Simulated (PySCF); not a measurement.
```yaml
atoms:
  - { symbol: C, position_ang: [-2.2700, 2.9145, 0.8696] }
  - { symbol: C, position_ang: [-2.0102, 2.0950, 0.0366] }
  - { symbol: C, position_ang: [-1.6366, 1.0770, -0.9263] }
  - { symbol: N, position_ang: [-0.5891, 0.1992, -0.4306] }
  - { symbol: Si, position_ang: [-1.1657, -1.1183, 0.5466] }
  - { symbol: C, position_ang: [0.2446, -2.2452, 1.0945] }
  - { symbol: Si, position_ang: [1.0111, 0.8584, -0.5313] }
  - { symbol: N, position_ang: [2.0815, -0.4835, -0.7087] }
  - { symbol: C, position_ang: [3.1998, -0.7133, -0.2126] }
  - { symbol: H, position_ang: [-2.5190, 3.6431, 1.5826] }
  - { symbol: H, position_ang: [-2.5235, 0.4816, -1.1670] }
  - { symbol: H, position_ang: [-1.2951, 1.5716, -1.8413] }
  - { symbol: H, position_ang: [-1.8776, -0.6050, 1.7313] }
  - { symbol: H, position_ang: [-2.1209, -1.8560, -0.2991] }
  - { symbol: H, position_ang: [0.8094, -2.6123, 0.2455] }
  - { symbol: H, position_ang: [-0.1547, -3.1001, 1.6297] }
  - { symbol: H, position_ang: [0.9348, -1.7321, 1.7558] }
  - { symbol: H, position_ang: [1.1338, 1.5497, -1.8183] }
  - { symbol: H, position_ang: [1.2930, 1.7777, 0.5829] }
  - { symbol: H, position_ang: [3.7445, -1.6063, -0.5117] }
  - { symbol: H, position_ang: [3.7010, -0.0790, 0.5261] }
```

Geometry: GFN2-xTB.

Theory: PBE0/pcSseg-1, SCF density, gas phase, non-relativistic (PySCF).

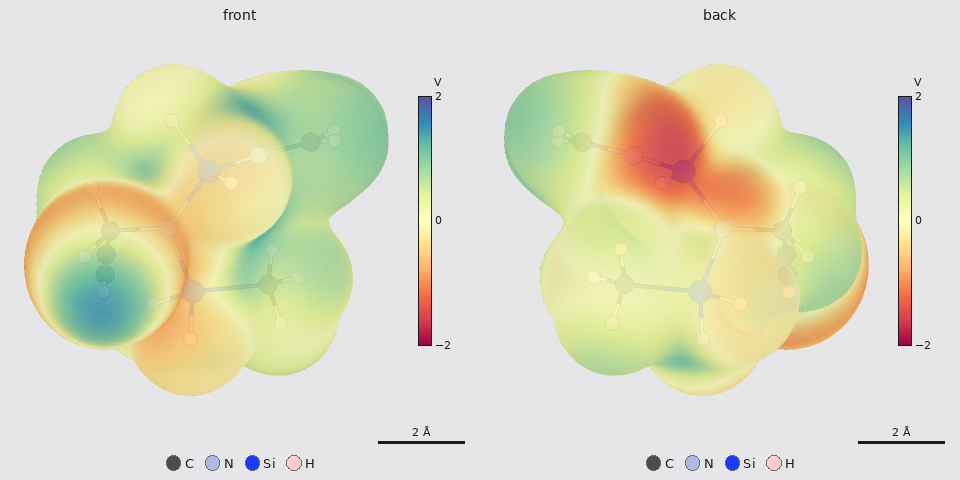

C5H12N2Si2. The molecular electrostatic potential painted on the density surface at 0.002 e/bohr³, seen from the front and from behind; the colour scale runs from red (negative) to blue (positive).

### Describe the electrostatic potential map.

The most negative region (about −1.6 V) lies over N8, the most positive (about +1.4 V) over H10. N8 is a likely acceptor of a hydrogen bond.

The PBE0/pcSseg-1 NMR shielding run behind this (21 atoms in its input) needed 1.9 min of wall time on one thread of Arm Neoverse N1, with a peak memory of 1 GiB. The host was shared with other jobs, which can slow a run.
